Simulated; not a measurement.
## Optical-spectrum calculation of Ga₂AsN

- system: Ga₂AsN (4 atoms in the cell)
- method: DFT PBEsol, scalar-relativistic, plane waves, PAW, no spin polarisation

It belongs to a series of runs on one base structure; here: independent-particle dielectric function. Figures and captions count atoms from 1; the log counts them from 0 in places.

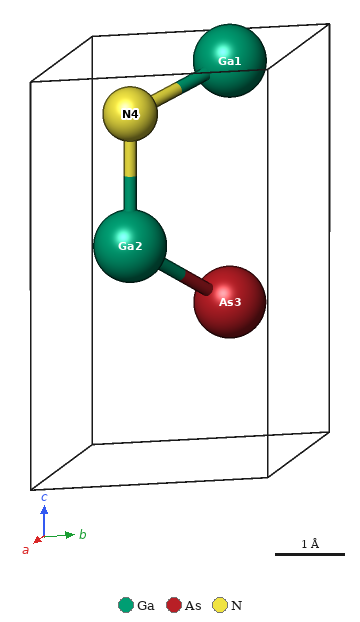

**Figure 1.** The input geometry (ball-and-stick view of the cell of the calculation, seen slightly off an axis; atoms are numbered from 1 in the order of the input).

### The input
```yaml
crystal:
  lattice:
    - [3.5669540168, 0.0, 0.0]
    - [-1.7834770084, 3.0890727927, 0.0]
    - [0.0, 0.0, 6.0292050973]
  atoms:
    - { symbol: Ga, position: [0.3333333333, 0.6666666667, 0.9571465498] }
    - { symbol: Ga, position: [0.6666666667, 0.3333333333, 0.5508915778] }
    - { symbol: As, position: [0.3333333333, 0.6666666667, 0.365877054] }
    - { symbol: "N", position: [0.6666666667, 0.3333333333, 0.8740848184] }
basis:
  ecutwfc: 420
kpoints:
  mp_grid: { grid: [12, 12, 8] }
hamiltonian:
  xc: pbesol
scf:
  occupations: { method: fermi_dirac, width: 0.15 }
  n_extra_bands: 16
output:
  eigenvalues: true
  optics: { e_range: [0, 14], sigma: 0.1, nscf_kmesh: { grid: [24, 24, 12] } }
checkpoint:
  read: start.run
  write: ck
  compress: false
  write_wavefunctions: false
  write_every: 100000
```

Run on 2 threads of Arm Neoverse V1, 24 GiB of memory available, shared host.

Launch command:
```bash
dft run input.yaml --threads 2 --pin off --max-ram 6144MiB --backend cpu --events-out ev --progress --plain --runs-dir out
```

### The program's output
```
Warning: checkpoint.read: basis.xc_grid differs: saved 2, current 1 (points along each axis for each point of the dense box; where the key is left out runs that use forces, runs that use the stress, dielectric runs by a finite field, finite-displacement phonons, runs of phonons.displacement_patterns under a GGA or a meta-GGA, phonons by method: dfpt, dielectric runs by the response, runs on support functions, runs on PAW files under a meta-GGA or a hybrid on one, runs at kind: all_electron or under a hybrid on a GGA, runs under a text's formulas of a gradient, and runs on PAW files that evaluate rPW86 or Becke's exchange or LYP's correlation can take a finer level, which can go by the root key accuracy; a number is taken as typed: the saved number, typed, holds this deck to the state's level, where the deck is accepted there); the SCF iterates at this deck's level from the saved density; a trajectory continued from that state goes on on another energy surface; basis.xc_grid: 2, typed and accepted, keeps it on the saved one
scf.n_extra_bands = 16 over 23 filled bands (N_el = 46.0): the run solves 39 bands
Engine: dft, aarch64-unknown-linux-gnu
Pseudopotentials: kind: paw
Pseudopotential: Ga, paw, valence charge 13, recommended cutoff 420 eV (normal), Ga.paw
Pseudopotential: As, paw, valence charge 15, recommended cutoff 420 eV (normal), As.paw
Pseudopotential: N, paw, valence charge 5, recommended cutoff 420 eV (normal), N.paw
Functional definition: PBEsol
  exchange = pbesol_x
  correlation = pbesol_c
Crystal: 4 atoms, lattice volume = 66.433 Å³
Basis set: ecut = 420 eV, 1287 PW (Γ)
Bands: 39, of which v1, the nominal top of the filled ones, is band 23 counted from 1 (22 counted from 0)
Symmetry: 6 space group operations
Space group: P3m1 (ITA 156), of the structure as read, at distance tolerance 4.1e-5 Å
k-points: 131 of 1152 (time reversal used)
Non-local potential: Ga, projectors of the file, l = 0: 2, l = 1: 2, l = 2: 3, l = 3: 1
Non-local potential: As, projectors of the file, l = 0: 2, l = 1: 2, l = 2: 3, l = 3: 1
Non-local potential: N, projectors of the file, l = 0: 2, l = 1: 2, l = 2: 1
PAW form: soft (Blöchl's): semilocal exchange-correlation on the pseudo side does not see the compensation charge
PAW frozen core: Ga, regenerated for the run's functional, and the local potential with it (the file was generated under x = pbe(κ = 0.804, μ = 0.2195149727645171), c = pbe(β = 0.06672455060314922))
PAW frozen core: As, regenerated for the run's functional, and the local potential with it (the file was generated under x = pbe(κ = 0.804, μ = 0.2195149727645171), c = pbe(β = 0.06672455060314922))
PAW frozen core: N, regenerated for the run's functional, and the local potential with it (the file was generated under x = pbe(κ = 0.804, μ = 0.2195149727645171), c = pbe(β = 0.06672455060314922))
PAW one-centre angular grid: Ga, 590 points (default); XC on 64 Gauss nodes
PAW one-centre angular grid: As, 590 points (default); XC on 64 Gauss nodes
PAW one-centre angular grid: N, 110 points (default); XC on 64 Gauss nodes
Initial density: read from a saved state, or passed on in memory by an earlier SCF of this step, an earlier step, the calling program or the single point that the run made first
Initial wavefunctions: pseudopotential atomic-orbital guess
Functional: x = pbesol(κ = 0.804, μ = 0.12345679012345678), c = pbesol(β = 0.046)
iter 1 solved again at ethr=4.59e-8 eV; its pass at ethr=3.10e-3 eV (dr2=2.11e-5 eV) is discarded
SCF iter   1: F=—  HF=-12678.286287 eV  |F-HF|=—  |Δ(HF+E_count)|=         —  Δρ=1.59e-7  dr2=1.11e-11  ethr=4.59e-8  ⟨swp⟩=3.2  Hψ=34090  notcnv=0
eigensolver tolerance schedule: the retry pair's looser diagonalisation over-reported the residual by 1897009.26 of it (diagonalisation noise at an unbounded share of the residual, at the tolerance the schedule requests for it); recorded, not acted on — ethr = c·dr2/N_el stays at c = 1.0e-1
preconditioner: auto → LDOS  [metal: Δε(μ)=0.089 eV  Ē_g=20.738 eV  σ=0.150 eV  W_gap=0.15  n_scr=22 (ndim 8)  ℏωp=27.3 eV  f_vac=0.028  D(μ)=0.52/eV (n_scr^D=2)  β→1.0]
SCF iter   2: F=—  HF=-12678.286287 eV  |F-HF|=—  |Δ(HF+E_count)|=   1.62e-7  Δρ=2.23e-7  dr2=3.58e-11  ethr=1.00e-12  ⟨swp⟩=3.0  Hψ=10458  notcnv=0
SCF iter   3: F=—  HF=-12678.286287 eV  |F-HF|=—  |Δ(HF+E_count)|=  7.46e-11  Δρ=9.91e-8  dr2=4.41e-12  ethr=1.00e-12  ⟨swp⟩=4.8  Hψ=19763  notcnv=0
SCF iter   4: F=-12678.286287 eV  HF=-12678.286287 eV  |F-HF|=9.09e-12  |Δ(HF+E_count)|=  9.09e-12  Δρ=6.18e-8  dr2=2.02e-12  ethr=1.00e-12  ⟨swp⟩=3.0  Hψ=9080  notcnv=0
SCF 1 converged in 4 iterations: F = -12678.286287 eV  dr2 = 2.02e-12
  greatest PAW one-centre occupation: 0.999 electrons in one spin orbital (limit 2), on the As atom at site 2 (counted from 0), in its partial waves of l = 2
NSCF: frozen V_eff on 667 k-points
Optics k sum: 0 of 667 k-points
Optics k sum: 34 of 667 k-points
Optics k sum: 67 of 667 k-points
Optics k sum: 101 of 667 k-points
Optics k sum: 134 of 667 k-points
Optics k sum: 167 of 667 k-points
Optics k sum: 201 of 667 k-points
Optics k sum: 234 of 667 k-points
Optics k sum: 267 of 667 k-points
Optics k sum: 301 of 667 k-points
Optics k sum: 334 of 667 k-points
Optics k sum: 367 of 667 k-points
Optics k sum: 401 of 667 k-points
Optics k sum: 434 of 667 k-points
Optics k sum: 467 of 667 k-points
Optics k sum: 501 of 667 k-points
Optics k sum: 534 of 667 k-points
Optics k sum: 567 of 667 k-points
Optics k sum: 601 of 667 k-points
Optics k sum: 634 of 667 k-points
Optics k sum: 667 of 667 k-points
Optics k sum: 0 of 667 k-points
Optics k sum: 34 of 667 k-points
Optics k sum: 67 of 667 k-points
Optics k sum: 101 of 667 k-points
Optics k sum: 134 of 667 k-points
Optics k sum: 167 of 667 k-points
Optics k sum: 201 of 667 k-points
Optics k sum: 234 of 667 k-points
Optics k sum: 267 of 667 k-points
Optics k sum: 301 of 667 k-points
Optics k sum: 334 of 667 k-points
Optics k sum: 367 of 667 k-points
Optics k sum: 401 of 667 k-points
Optics k sum: 434 of 667 k-points
Optics k sum: 467 of 667 k-points
Optics k sum: 501 of 667 k-points
Optics k sum: 534 of 667 k-points
Optics k sum: 567 of 667 k-points
Optics k sum: 601 of 667 k-points
Optics k sum: 634 of 667 k-points
Optics k sum: 667 of 667 k-points
SCF converged after 4 iterations
Free energy (F): -12678.286287 eV
Harris-Foulkes:  -12678.286287 eV  (|F-HF|=9.09e-12)
Internal energy: -12678.245461 eV  (E = F + TS)
E sigma→0 (E₀):  -12678.265874 eV
Entropy (-TS):   -0.040826 eV (-10.206 meV/atom)
Fermi energy:    9.892833 eV
--- Per-component energies (eV) ---
  E_band       = -313.651264
  E_kinetic    = 463.317453
  E_local      = -5830.129422  (includes V_loc(G=0)·N_el)
  E_nonlocal   = 232.507074
  E_hartree    = 2853.662358
  E_xc         = -274.631070
  E_vxc        = -270.818589  (∫ρ·V_xc dr)
  E_paw        = -5817.379955  (= ΣΔE_a)
  E_vpaw       = -615.852356  (= ΣTr[D̂ρ^β])
  E_aug_tail   = -0.000157  (compensation charges beyond the density's cutoff)
  E_ewald      = -4308.312226
  E_core_change = 2.720483  (= ΣΔE_core)
  E_smearing   = -0.040826  (= −TS)
  E_closure    = -0.000000  (closes the sum)
  Σ components = -12678.286287   (vs F -12678.286287, Δ=0.00e0)
--- Band table (eV; the first three rows and the last of 131) ---
  k-point 0: bands = ["-25.5573", "-25.5507", "-25.5507", "-25.5236", "-25.5236", "-6.6757", "-5.7902", "-5.7902", "-5.7358", "-5.7118", "-5.7118", "-5.3012", "-5.3012", "-5.1718", "-5.1718", "-5.0346", "-2.8303", "1.8414", "6.8219", "6.8219", "7.9502", "8.1876", "10.3405", "10.3405", "13.0622", "14.8200", "14.8200", "15.2252", "16.7191", "16.7191", "17.3004", "18.9463", "19.5463", "19.5463", "20.2752", "21.8610", "21.8610", "22.0882", "25.5977"]
  k-point 1: bands = ["-25.5573", "-25.5507", "-25.5507", "-25.5236", "-25.5236", "-6.6723", "-5.7902", "-5.7902", "-5.7274", "-5.7120", "-5.7120", "-5.3011", "-5.3011", "-5.1719", "-5.1719", "-5.0165", "-2.9290", "2.0469", "6.8290", "6.8290", "7.2204", "8.7982", "10.3229", "10.3229", "13.1377", "14.7923", "14.8548", "14.8548", "16.5843", "16.5843", "17.6031", "18.9551", "19.7343", "19.7343", "20.4054", "22.0604", "22.0604", "22.2268", "25.4745"]
  k-point 2: bands = ["-25.5573", "-25.5507", "-25.5507", "-25.5236", "-25.5236", "-6.6643", "-5.7902", "-5.7902", "-5.7122", "-5.7122", "-5.7074", "-5.3008", "-5.3008", "-5.1721", "-5.1721", "-4.9651", "-3.1599", "2.6017", "6.2966", "6.8465", "6.8465", "9.3736", "10.2804", "10.2804", "13.2992", "14.1024", "14.9619", "14.9619", "16.2662", "16.2662", "17.7479", "19.1276", "20.2253", "20.2253", "20.8368", "22.5327", "22.5923", "22.5923", "25.1711"]
  k-point 130: bands = ["-25.5538", "-25.5519", "-25.5514", "-25.5208", "-25.5205", "-6.5582", "-5.8198", "-5.7710", "-5.7321", "-5.6794", "-5.4459", "-5.3738", "-5.2603", "-5.2047", "-5.2030", "-3.8412", "-0.7408", "2.1049", "2.6654", "4.2609", "5.3954", "6.4684", "7.6946", "11.8931", "12.1574", "12.9894", "14.0094", "15.5203", "18.0385", "18.3298", "18.8352", "19.8213", "20.0781", "20.5111", "24.3602", "24.3880", "26.0387", "27.6207", "28.5567"]
```

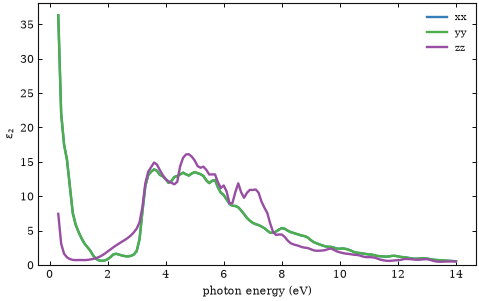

**Figure 2.** Imaginary part of the dielectric function from interband transitions of independent particles. Its largest value, about 27 on average over the axes, is at 0.3 eV.

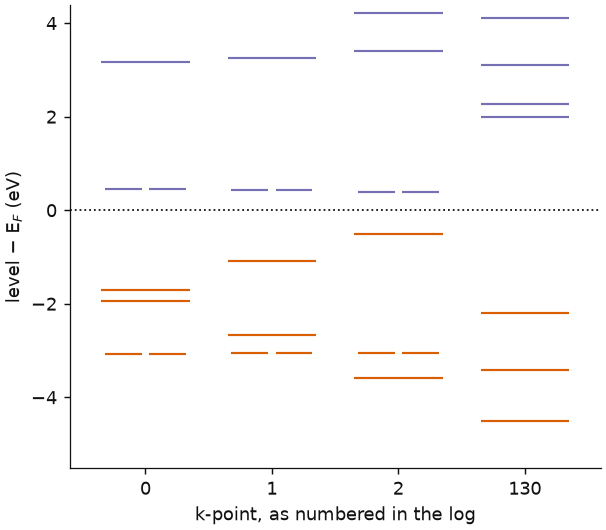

**Figure 3.** Kohn–Sham levels near the Fermi level (dotted) at the few k-points that the log prints; levels within 0.02 eV of each other stand side by side. The system is metallic on the full mesh.

### Summary

| quantity | value |
| --- | --- |
| outcome | converged |
| space group (tolerance 0.01 Å) | P3m1 (156) |
| electrons treated | 46 |
| free energy | −12678.2863 eV |
| Fermi energy | 9.893 eV |
| gap on the k-point mesh | none (metallic) |
| wall time | 8.7 min (CPU time 13 min) |
| peak memory | 4.4 GiB |

### Notes

Results for this metal are sensitive to the k-point mesh. The program warns: the optical spectrum is taken on partly filled bands.
